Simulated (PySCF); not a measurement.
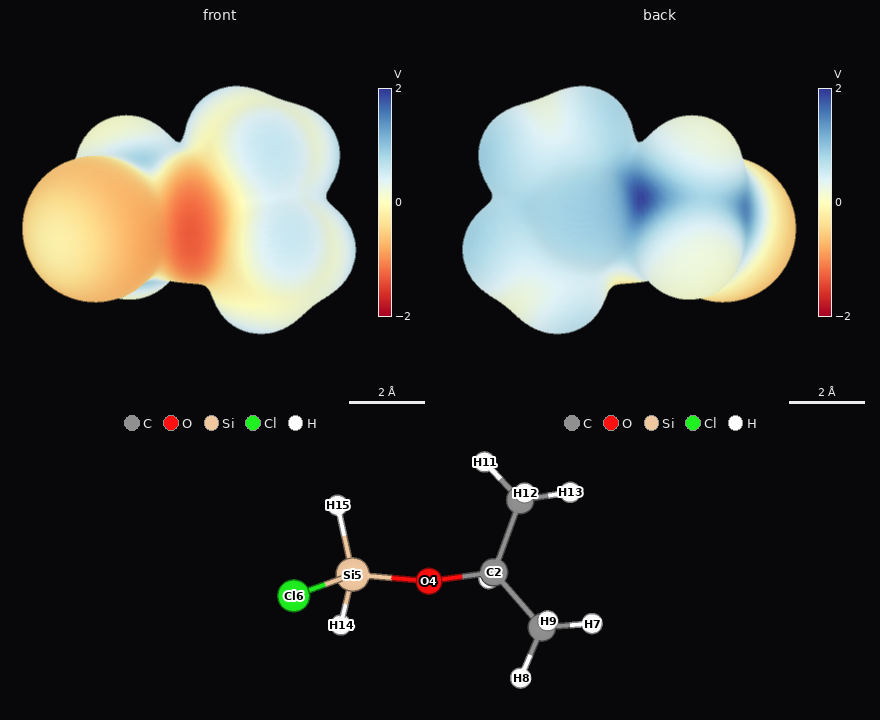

C₃H₉ClOSi (SMILES CC(C)O[SiH2]Cl). The electrostatic potential painted on the density surface at 0.002 e/bohr³, seen from the front and from behind; the colour scale runs from red (negative) to blue (positive). The bare structure is drawn below in the same view.

Geometry: GFN2-xTB.

The calculation used PBE0/pcSseg-1, SCF density, gas phase, non-relativistic (PySCF 2.14.0).

```xyz
15

C    -1.4305    0.8758   -1.0049
C    -0.4797   -0.1636   -0.4221
C    -0.9775   -0.6991    0.9159
O     0.7772    0.4460   -0.2426
Si    2.2678   -0.1111   -0.4777
Cl    3.3963    1.4473    0.0485
H    -2.4013    0.4296   -1.2010
H    -1.0249    1.2671   -1.9344
H    -1.5482    1.6985   -0.3045
H    -0.3733   -0.9985   -1.1284
H    -0.2715   -1.4245    1.3130
H    -1.0722    0.1186    1.6260
H    -1.9453   -1.1770    0.7915
H     2.4972   -0.4450   -1.8819
H     2.5814   -1.2561    0.3751
```

Describe the electrostatic potential map.

Answer. The most negative region (about −1.3 V) lies over O4, the most positive (about +1.7 V) over Si5. O4 is a likely acceptor of a hydrogen bond.

How polar is the molecule by this calculation?

Answer. Its dipole moment is 2.67 D.

The PBE0/pcSseg-1 NMR shielding run behind this (15 atoms in its input) took 55 s of wall time on one thread (processor not recorded).
